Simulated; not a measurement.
# ScH3: one candidate structure

Aim: relax ScH3 from this start, Li3N type (P6/mmm, No. 191), and see where it ends.

Computed with an electronic-structure code (DFT PBE, scalar-relativistic, plane waves, PAW, unless a step's input says otherwise).

**1. The system as given**

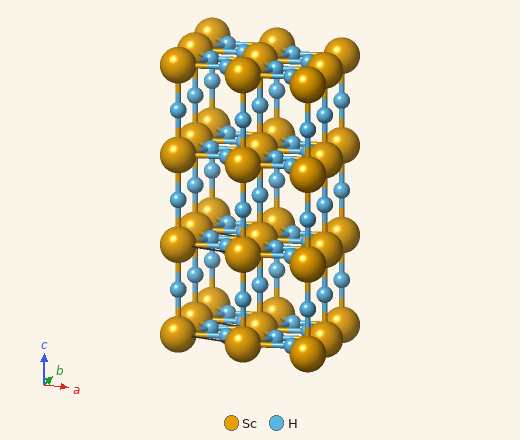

Start, viewed slightly off an axis; scandium amber, hydrogen blue. 2×2×3 cells are drawn. Atoms on the faces are drawn again on the opposite ones.

Coordinates:

```cif
data_structure
_symmetry_space_group_name_H-M 'P 1'
_symmetry_Int_Tables_number 1
_cell_length_a 3.1145
_cell_length_b 3.1145
_cell_length_c 3.2870
_cell_angle_alpha 90.000
_cell_angle_beta 90.000
_cell_angle_gamma 120.000
_cell_volume 27.61
loop_
_atom_site_label
_atom_site_type_symbol
_atom_site_fract_x
_atom_site_fract_y
_atom_site_fract_z
_atom_site_occupancy
Sc1 Sc 0.00000 0.00000 0.00000 1
H1 H 0.00000 0.00000 0.50000 1
H2 H 0.33333 0.66667 0.00000 1
H3 H 0.66667 0.33333 0.00000 1
```

**2. Quick check of gap, pressure and forces**

Input file input.yaml:

```yaml
crystal:
  lattice:
    - [3.1144553579, 0.0, 0.0]
    - [-1.5572276789, 2.6971974589, 0.0]
    - [0.0, 0.0, 3.2869844399]
  atoms:
    - { symbol: Sc, position: [0.0, 0.0, 0.0] }
    - { symbol: H, position: [0.0, 0.0, 0.5] }
    - { symbol: H, position: [0.3333333333, 0.6666666667, 0.0] }
    - { symbol: H, position: [0.6666666667, 0.3333333333, 0.0] }
basis:
  ecutwfc: 420
kpoints:
  mp_grid: { grid: [6, 6, 6] }
hamiltonian:
  xc: pbe
scf:
  occupations: { method: gaussian, width: 0.1 }
  lower_state_search: "off"
output:
  forces: true
  stress: true
  eigenvalues: true
```

Command:

```
dft run input.yaml --threads 1 --pin off --max-ram 2560MiB --backend cpu --events-out ev --progress --plain --runs-dir out
```

Output, cut to the lines that bear on the results:

```text
Warning: RAYON_NUM_THREADS=1 ignored (pool sized by the plan → 1); use --threads N
[...]
Pseudopotentials: kind: paw
Pseudopotential: Sc, paw, valence charge 11, recommended cutoff 420 eV (normal), Sc.paw
Pseudopotential: H, paw, valence charge 1, recommended cutoff 420 eV (normal), H.paw
Functional definition: PBE
[...]
Crystal: 4 atoms, lattice volume = 27.612 Å³
Basis set: ecut = 420 eV, 551 PW (Γ), exchange–correlation on 48×48×48 points (8 copies of the dense FFT grid, shifted against one another)
Bands: 11, of which v1, the nominal top of the filled ones, is band 7 counted from 1 (6 counted from 0)
Symmetry: 24 space group operations
Space group: P6/mmm (ITA 191), of the structure as read, at distance tolerance 3.0e-5 Å
k-points: 28 of 216
[...]
SCF iter   1: F=—  HF=-2182.992986 eV  |F-HF|=—  |Δ(HF+E_count)|=         —  Δρ=1.58e-2  dr2=1.03e-1  ethr=1.77e-3  ⟨swp⟩=4.3  Hψ=1641  notcnv=0
[...]
SCF iter   6: F=-2182.947671 eV  HF=-2182.947671 eV  |F-HF|=1.24e-8  |Δ(HF+E_count)|=   1.32e-6  Δρ=8.04e-6  dr2=7.10e-9  ethr=7.14e-10  ⟨swp⟩=5.8  Hψ=1465  notcnv=0
[...]
SCF converged after 6 iterations
Free energy (F): -2182.947671 eV
[...]
E sigma→0 (E₀):  -2182.946514 eV
Entropy (-TS):   -0.002314 eV (-0.578 meV/atom)
Fermi energy:    8.556124 eV
[...]
--- Forces (eV/Å), atoms counted from 1 ---
  atom   1  Sc     0.00000000    -0.00000000     0.00000000
  atom   2  H      0.00000000     0.00000000     0.00000000
  atom   3  H     -0.00000000    -0.00000000    -0.00000000
  atom   4  H      0.00000000     0.00000000     0.00000000
[...]
--- Stress (GPa, compression-positive) ---
       49.959029       0.000000       0.000000
        0.000000      49.959029      -0.000000
        0.000000      -0.000000      64.482556
  P = ⅓ Tr σ = 54.8002 GPa (548.002 kbar)
--- Band table (eV; the first three rows and the last of 28) ---
  k-point 0: bands = ["-39.4623", "-18.2116", "-17.8366", "-17.8366", "-0.3226", "3.3225", "10.5512", "10.5512", "11.2677", "13.4506", "13.4506"]
[...]
```

Wall time 0.44 s (1 thread of Intel Xeon 6975P-C (Granite Rapids), shared host); peak memory 0.33 GiB.

Read-out: pressure 54.8 GPa, largest force 0.00 eV/Å, gap on this mesh none (metal). Stress or forces are large, so a loose relaxation on a coarse mesh comes first.

**3. A loose first relaxation**

input.yaml, as its differences from that of step 2:

```diff
@@ -23 +23,6 @@
   eigenvalues: true
+relax:
+  adjacent_minimum: "off"
+  f_tol: 0.04
+  max_steps: 70
+  cell: { stress_tol: 0.4 }
```

Command:

```
dft run input.yaml --threads 1 --pin off --max-ram 2560MiB --backend cpu --events-out ev --progress --plain --runs-dir out
```

Output:

```text
Warning: RAYON_NUM_THREADS=1 ignored (pool sized by the plan → 1); use --threads N
Engine: dft, x86_64-unknown-linux-gnu
[... 4 set-up lines as earlier in the session ...]
  parameter kappa = 0.804
  parameter beta = 0.06672455060314922
  exchange = pbe_x(kappa = kappa, mu = beta*pi^2/3)
  correlation = pbe_c(beta = beta)
Crystal: 4 atoms, lattice volume = 27.612 Å³
Basis set: ecut = 420 eV, 551 PW (Γ), exchange–correlation on 48×48×48 points (8 copies of the dense FFT grid, shifted against one another)
Bands: 11, of which v1, the nominal top of the filled ones, is band 7 counted from 1 (6 counted from 0)
[... 2 set-up lines as earlier in the session ...]
k-points: 28 of 216
Non-local potential: Sc, projectors of the file, l = 0: 3, l = 1: 2, l = 2: 3, l = 3: 1
Non-local potential: H, projectors of the file, l = 0: 2, l = 1: 1
PAW form: soft (Blöchl's): semilocal exchange-correlation on the pseudo side does not see the compensation charge
PAW one-centre angular grid: Sc, 590 points (default); XC on 64 Gauss nodes
PAW one-centre angular grid: H, 110 points (default); XC on 64 Gauss nodes
Initial density: superposition of atomic densities (neutral atoms: chi_scale 0, normalization atom), corrected by the library's trained network
Initial wavefunctions: pseudopotential atomic-orbital guess
Functional: x = pbe(κ = 0.804, μ = 0.2195149727645171), c = pbe(β = 0.06672455060314922)
SCF iter   1: F=—  HF=-2182.992986 eV  |F-HF|=—  |Δ(HF+E_count)|=         —  Δρ=1.58e-2  dr2=1.03e-1  ethr=1.77e-3  ⟨swp⟩=4.3  Hψ=1641  notcnv=0
preconditioner: auto → none  [insulator: Δε(μ)=0.511 eV  Ē_g=8.066 eV  σ=0.100 eV  W_gap=0.50  n_scr=8 (ndim 8)  ℏωp=17.3 eV  f_vac=0.000  D(μ)=0.32/eV (n_scr^D=0)  ε∞_Penn≈5.6]
SCF iter   2: F=—  HF=-2182.948628 eV  |F-HF|=—  |Δ(HF+E_count)|=   4.44e-2  Δρ=4.47e-3  dr2=5.96e-3  ethr=7.34e-4  ⟨swp⟩=2.0  Hψ=626  notcnv=0  defer=4
SCF iter   3: F=—  HF=-2182.947507 eV  |F-HF|=—  |Δ(HF+E_count)|=   1.12e-3  Δρ=1.35e-3  dr2=3.92e-4  ethr=4.25e-5  ⟨swp⟩=2.4  Hψ=408  notcnv=0  defer=4
SCF iter   4: F=—  HF=-2182.947626 eV  |F-HF|=—  |Δ(HF+E_count)|=   1.18e-4  Δρ=2.57e-4  dr2=1.25e-5  ethr=2.80e-6  ⟨swp⟩=2.4  Hψ=421  notcnv=0  defer=4
SCF iter   5: F=—  HF=-2182.947670 eV  |F-HF|=—  |Δ(HF+E_count)|=   4.43e-5  Δρ=8.82e-5  dr2=8.37e-7  ethr=8.91e-8  ⟨swp⟩=2.2  Hψ=474  notcnv=0  defer=4
SCF iter   6: F=-2182.947671 eV  HF=-2182.947671 eV  |F-HF|=1.21e-8  |Δ(HF+E_count)|=   1.29e-6  Δρ=8.01e-6  dr2=7.00e-9  ethr=7.14e-10  ⟨swp⟩=5.8  Hψ=1474  notcnv=0
SCF 1 converged in 6 iterations: F = -2182.947671 eV  dr2 = 7.00e-9
relax step   1: F+E_penalty+E_count = -2182.94767142 eV  Δ(F+E_penalty+E_count) = +0.000e0 eV  max|allowed force component| = 4.337e-19 eV/Å  Δτ_max = 0.0000 Å  P = +54.800 GPa  Ω = 27.612 Å³  (6 SCF iters, dr2 threshold 1.00e-7 eV, accepted)
Crystal: 4 atoms, lattice volume = 31.268 Å³
Basis set: ecut = 420 eV, 623 PW (Γ), exchange–correlation on 48×48×48 points (8 copies of the dense FFT grid, shifted against one another)
Initial density: handed on by an earlier stage of this run
Initial wavefunctions: those handed on with the density
iter 1 solved again at ethr=4.61e-4 eV; its pass at ethr=3.10e-3 eV (dr2=6.45e-2 eV) is discarded
SCF iter   1: F=—  HF=-2183.927811 eV  |F-HF|=—  |Δ(HF+E_count)|=         —  Δρ=1.47e-2  dr2=6.45e-2  ethr=4.61e-4  ⟨swp⟩=1.0  Hψ=2386  notcnv=0
preconditioner: auto → none  [insulator: Δε(μ)=0.650 eV  Ē_g=7.456 eV  σ=0.100 eV  W_gap=0.80  n_scr=8 (ndim 8)  ℏωp=16.3 eV  f_vac=0.000  D(μ)=0.59/eV (n_scr^D=2)  ε∞_Penn≈5.8]
SCF iter   2: F=—  HF=-2183.912901 eV  |F-HF|=—  |Δ(HF+E_count)|=   1.49e-2  Δρ=5.54e-3  dr2=9.34e-3  ethr=4.61e-4  ⟨swp⟩=2.0  Hψ=366  notcnv=0
SCF iter   3: F=—  HF=-2183.911387 eV  |F-HF|=—  |Δ(HF+E_count)|=   1.51e-3  Δρ=9.32e-4  dr2=2.40e-4  ethr=6.67e-5  ⟨swp⟩=2.1  Hψ=514  notcnv=0
SCF iter   4: F=—  HF=-2183.911321 eV  |F-HF|=—  |Δ(HF+E_count)|=   6.61e-5  Δρ=2.58e-4  dr2=9.99e-6  ethr=1.72e-6  ⟨swp⟩=2.5  Hψ=497  notcnv=0
SCF iter   5: F=—  HF=-2183.911329 eV  |F-HF|=—  |Δ(HF+E_count)|=   7.85e-6  Δρ=8.62e-5  dr2=7.90e-7  ethr=7.14e-8  ⟨swp⟩=2.0  Hψ=387  notcnv=0
SCF iter   6: F=-2183.911331 eV  HF=-2183.911331 eV  |F-HF|=1.31e-8  |Δ(HF+E_count)|=   1.63e-6  Δρ=7.24e-6  dr2=5.85e-9  ethr=2.86e-9  ⟨swp⟩=5.2  Hψ=1377  notcnv=0
SCF 2 converged in 6 iterations: F = -2183.911331 eV  dr2 = 5.85e-9
relax step   2: F+E_penalty+E_count = -2183.91133053 eV  Δ(F+E_penalty+E_count) = -9.637e-1 eV  max|allowed force component| = 3.795e-19 eV/Å  Δτ_max = 0.0000 Å  P = +30.743 GPa  Ω = 31.268 Å³  energy of the carried Pulay correction = -5.696e-3 eV  (6 SCF iters, dr2 threshold 4.00e-7 eV, accepted)
Crystal: 4 atoms, lattice volume = 34.957 Å³
Basis set: ecut = 420 eV, 697 PW (Γ), exchange–correlation on 48×48×48 points (8 copies of the dense FFT grid, shifted against one another)
iter 1 solved again at ethr=3.73e-4 eV; its pass at ethr=3.10e-3 eV (dr2=5.23e-2 eV) is discarded
SCF iter   1: F=—  HF=-2184.447085 eV  |F-HF|=—  |Δ(HF+E_count)|=         —  Δρ=1.25e-2  dr2=5.23e-2  ethr=3.73e-4  ⟨swp⟩=1.0  Hψ=2453  notcnv=0
preconditioner: auto → none  [insulator: Δε(μ)=0.521 eV  Ē_g=6.953 eV  σ=0.100 eV  W_gap=0.79  n_scr=8 (ndim 8)  ℏωp=15.4 eV  f_vac=0.002  D(μ)=0.58/eV (n_scr^D=0)  ε∞_Penn≈5.9]
SCF iter   2: F=—  HF=-2184.436460 eV  |F-HF|=—  |Δ(HF+E_count)|=   1.06e-2  Δρ=4.58e-3  dr2=7.78e-3  ethr=3.73e-4  ⟨swp⟩=2.0  Hψ=343  notcnv=0
SCF iter   3: F=—  HF=-2184.435479 eV  |F-HF|=—  |Δ(HF+E_count)|=   9.81e-4  Δρ=1.27e-3  dr2=5.47e-4  ethr=5.56e-5  ⟨swp⟩=2.3  Hψ=535  notcnv=0
SCF iter   4: F=—  HF=-2184.435324 eV  |F-HF|=—  |Δ(HF+E_count)|=   1.55e-4  Δρ=2.48e-4  dr2=8.82e-6  ethr=3.91e-6  ⟨swp⟩=2.8  Hψ=508  notcnv=0
SCF iter   5: F=—  HF=-2184.435279 eV  |F-HF|=—  |Δ(HF+E_count)|=   4.49e-5  Δρ=6.79e-5  dr2=7.19e-7  ethr=6.30e-8  ⟨swp⟩=2.0  Hψ=391  notcnv=0
SCF iter   6: F=-2184.435280 eV  HF=-2184.435280 eV  |F-HF|=1.54e-8  |Δ(HF+E_count)|=   1.24e-6  Δρ=7.74e-6  dr2=8.36e-9  ethr=2.86e-9  ⟨swp⟩=5.0  Hψ=1383  notcnv=0
SCF 3 converged in 6 iterations: F = -2184.435280 eV  dr2 = 8.36e-9
relax step   3: F+E_penalty+E_count = -2184.43528049 eV  Δ(F+E_penalty+E_count) = -5.239e-1 eV  max|allowed force component| = 1.617e-18 eV/Å  Δτ_max = 0.0000 Å  P = +15.158 GPa  Ω = 34.957 Å³  energy of the carried Pulay correction = -1.077e-2 eV  (6 SCF iters, dr2 threshold 4.00e-7 eV, accepted)
[... 11 lines left out ...]
relax step   4: F+E_penalty+E_count = -2184.66647146 eV  Δ(F+E_penalty+E_count) = -2.312e-1 eV  max|allowed force component| = 6.776e-19 eV/Å  Δτ_max = 0.0000 Å  P = +4.581 GPa  Ω = 38.778 Å³  energy of the carried Pulay correction = -1.545e-2 eV  (6 SCF iters, dr2 threshold 4.00e-7 eV, accepted)
[... 10 lines left out ...]
relax step   5: F+E_penalty+E_count = -2184.69165285 eV  Δ(F+E_penalty+E_count) = -2.518e-2 eV  max|allowed force component| = 3.975e-19 eV/Å  Δτ_max = 0.0000 Å  P = +0.165 GPa  Ω = 41.019 Å³  energy of the carried Pulay correction = -1.796e-2 eV  (5 SCF iters, dr2 threshold 4.00e-7 eV, accepted)
[... 9 lines left out ...]
relax step   6: F+E_penalty+E_count = -2184.69730471 eV  Δ(F+E_penalty+E_count) = -5.652e-3 eV  max|allowed force component| = 1.066e-18 eV/Å  Δτ_max = 0.0000 Å  P = -0.223 GPa  Ω = 41.175 Å³  energy of the carried Pulay correction = -1.812e-2 eV  (5 SCF iters, dr2 threshold 4.00e-7 eV, accepted)
[... 11 lines left out ...]
relax step   7: F+E_penalty+E_count = -2184.74631100 eV  Δ(F+E_penalty+E_count) = -4.901e-2 eV  max|allowed force component| = 1.283e-18 eV/Å  Δτ_max = 0.0000 Å  P = +0.714 GPa  Ω = 41.175 Å³  stress off target by 1.36e0 GPa  SCF on the basis re-selected at this cell (its energy is not comparable with the rows above)  (6 SCF iters)
[... 10 lines left out ...]
relax step   8: F+E_penalty+E_count = -2184.74739256 eV  Δ(F+E_penalty+E_count) = -1.082e-3 eV  max|allowed force component| = 5.782e-19 eV/Å  Δτ_max = 0.0000 Å  P = +0.086 GPa  Ω = 41.583 Å³  energy of the carried Pulay correction = -4.262e-4 eV  (4 SCF iters, dr2 threshold 4.00e-7 eV, accepted)
iter 1 solved again at ethr=4.15e-9 eV; its pass at ethr=3.10e-3 eV (dr2=5.81e-7 eV) is discarded
SCF iter   1: F=—  HF=-2184.747599 eV  |F-HF|=—  |Δ(HF+E_count)|=         —  Δρ=1.55e-4  dr2=4.28e-7  ethr=4.15e-9  ⟨swp⟩=3.0  Hψ=2520  notcnv=0
preconditioner: auto → none  [insulator: Δε(μ)=0.355 eV  Ē_g=6.260 eV  σ=0.100 eV  W_gap=0.71  n_scr=8 (ndim 8)  ℏωp=14.1 eV  f_vac=0.000  D(μ)=0.55/eV (n_scr^D=0)  ε∞_Penn≈6.1]
SCF iter   2: F=—  HF=-2184.747758 eV  |F-HF|=—  |Δ(HF+E_count)|=   1.59e-4  Δρ=7.76e-5  dr2=1.14e-7  ethr=3.05e-9  ⟨swp⟩=2.0  Hψ=473  notcnv=0
SCF iter   3: F=—  HF=-2184.747811 eV  |F-HF|=—  |Δ(HF+E_count)|=   5.33e-5  Δρ=3.78e-6  dr2=4.03e-9  ethr=8.13e-10  ⟨swp⟩=2.0  Hψ=391  notcnv=0
SCF iter   4: F=-2184.747811 eV  HF=-2184.747811 eV  |F-HF|=6.56e-9  |Δ(HF+E_count)|=   1.30e-8  Δρ=1.44e-6  dr2=5.53e-10  ethr=1.83e-11  ⟨swp⟩=3.9  Hψ=880  notcnv=0
SCF 9 converged in 4 iterations: F = -2184.747811 eV  dr2 = 5.53e-10
relax step   9: F+E_penalty+E_count = -2184.74781133 eV  Δ(F+E_penalty+E_count) = -4.188e-4 eV  max|allowed force component| = 8.493e-19 eV/Å  Δτ_max = 0.0000 Å  P = +0.085 GPa  Ω = 41.583 Å³  stress off target by 1.71e-1 GPa  SCF on the basis re-selected at this cell (its energy is not comparable with the rows above)  (4 SCF iters)
basis re-selected at this cell: Δ(F+E_penalty+E_count) = -4.188e-4 eV, ΔP = -0.000 GPa vs the last step (what re-selecting the basis moved, of the pressure what is left beyond the Pulay correction that the steps carried, after the strain that the cell walked since its last selection, with what the two solves' SCF thresholds leave and, on support functions, any second-order correction that the steps lacked; it is no measure of the basis error at this ecutwfc). This SCF's stress stands 1.71e-1 GPa from its target on what of the cell is left free (relax.cell.stress_tol is 4.00e-1 GPa) and its largest allowed force component is 8.49e-19 eV/Å (relax.f_tol is 4.00e-2 eV/Å): within both
SCF converged after 4 iterations
Free energy (F): -2184.747811 eV
Harris-Foulkes:  -2184.747811 eV  (|F-HF|=6.56e-9)
Internal energy: -2184.745044 eV  (E = F + TS)
E sigma→0 (E₀):  -2184.746428 eV
Entropy (-TS):   -0.002767 eV (-0.692 meV/atom)
Fermi energy:    5.093019 eV
--- Per-component energies (eV) ---
  E_band       = -224.128951
  E_kinetic    = 302.831993
  E_local      = -1088.086967  (includes V_loc(G=0)·N_el)
  E_nonlocal   = 84.128425
  E_hartree    = 379.384120
  E_xc         = -132.416630
  E_vxc        = -165.423458  (∫ρ·V_xc dr)
  E_paw        = -955.973031  (= ΣΔE_a)
  E_vpaw       = -116.342903  (= ΣTr[D̂ρ^β])
  E_aug_tail   = -0.003558  (compensation charges beyond the density's cutoff)
  E_ewald      = -774.609396
  E_smearing   = -0.002767  (= −TS)
  E_closure    = -0.000000  (closes the sum)
  Σ components = -2184.747811   (vs F -2184.747811, Δ=0.00e0)
--- Forces (eV/Å), atoms counted from 1 ---
  atom   1  Sc     0.00000000     0.00000000     0.00000000
  atom   2  H      0.00000000     0.00000000     0.00000000
  atom   3  H      0.00000000    -0.00000000     0.00000000
  atom   4  H     -0.00000000     0.00000000    -0.00000000
  max |Σ_I F_I| component: 7.23e-20 eV/Å
--- Stress (GPa, compression-positive) ---
        0.042535      -0.000000      -0.000000
       -0.000000       0.042535      -0.000000
       -0.000000       0.000000       0.171267
  P = ⅓ Tr σ = 0.0854 GPa (0.854 kbar)
--- Band table (eV; the first three rows and the last of 28) ---
  k-point 0: bands = ["-44.8706", "-23.5423", "-23.3471", "-23.3471", "-2.8874", "0.8575", "6.0312", "6.0312", "6.3585", "7.7311", "7.7311"]
  k-point 1: bands = ["-44.8699", "-23.5570", "-23.3465", "-23.3465", "-2.7357", "0.9633", "6.0518", "6.0518", "6.3882", "7.6312", "7.6312"]
  k-point 2: bands = ["-44.8685", "-23.5861", "-23.3454", "-23.3454", "-2.4105", "1.1745", "6.0935", "6.0935", "6.4488", "7.4438", "7.4438"]
  k-point 27: bands = ["-44.8466", "-23.5773", "-23.4761", "-23.4761", "1.0985", "1.0985", "3.0634", "5.5607", "5.5607", "7.2502", "9.3988"]
--- Relaxed structure (7 steps of the walk, 7 accepted, 2 SCFs on fresh bases) ---
  F+E_penalty+E_count = -2184.74781133 eV   max|allowed force component| = 8.493e-19 eV/Å   (the final SCF, on the basis selected at the relaxed cell)
  cell:  # Å, volume = 41.5828 Å³
    - [3.508010923579829, -3.251525923372181e-11, 1.674046563230679e-28]
    - [-1.7540054617617553, 3.0380265765897008, -1.564115326367004e-17]
    - [1.0472345730698438e-33, -1.9061350970026675e-17, 3.9017636975205376]
  atoms:
    - { symbol: Sc, position: [-3.651202282503974e-35, -4.983463863907436e-35, 1.907311494476168e-38] }
    - { symbol: H, position: [1.925929944387236e-34, 3.851859888774472e-34, 0.5] }
    - { symbol: H, position: [0.3333333333333333, 0.6666666666666667, -3.851859888774472e-34] }
    - { symbol: H, position: [0.6666666666666669, 0.33333333333333337, 0.0] }
```

Wall time 4.3 s (1 thread of Intel Xeon 6975P-C (Granite Rapids), shared host); peak memory 0.36 GiB.

Relaxation path:

```
step  energy from step 1 (eV/cell)  largest force component (eV/Å)  pressure (GPa)  volume (Å³)
   1                        0.0000                          0.0000           54.80        27.61
   2                       -0.9637                          0.0000           30.74        31.27
   3                       -1.4876                          0.0000           15.16        34.96
   4                       -1.7188                          0.0000            4.58        38.78
   5                       -1.7440                          0.0000            0.17        41.02
   6                       -1.7496                          0.0000           -0.22        41.18
   7                       -1.7986                          0.0000            0.71        41.18
   8                       -1.7997                          0.0000            0.09        41.58
   9                       -1.8001                          0.0000            0.09        41.58
```

Step 1 is the start. Steps 7, 9 each repeat the geometry before them on a plane-wave basis chosen anew, so the energy can jump there without any move.

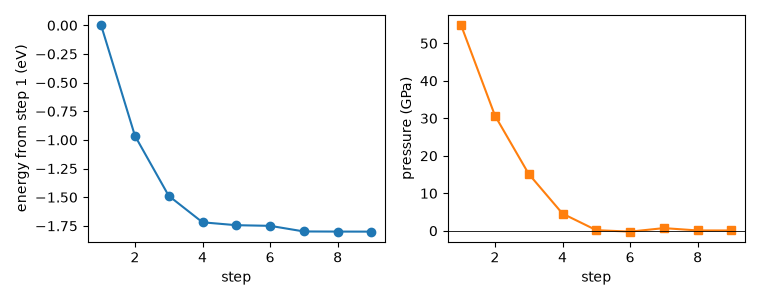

Energy and pressure along the relaxation.

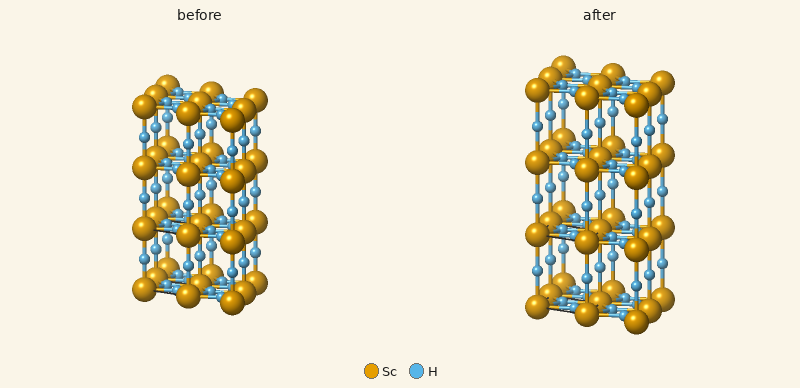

The structure before (left) and after (right) the relaxation, drawn at the same scale.

|  | before | after | change |
| --- | --- | --- | --- |
| a (Å) | 3.114 | 3.508 | +12.6 % |
| b (Å) | 3.114 | 3.508 | +12.6 % |
| c (Å) | 3.287 | 3.902 | +18.7 % |
| volume (Å³/atom) | 6.90 | 10.40 | +50.6 % |
| shortest distance (Å) | 1.643 | 1.951 | +18.7 % |
| space group (0.01 Å) | P6/mmm | P6/mmm | same |

The run keeps the 24 symmetry operations of the start, so it could not have lowered the symmetry.

(Part 1 of 2 ends here.)
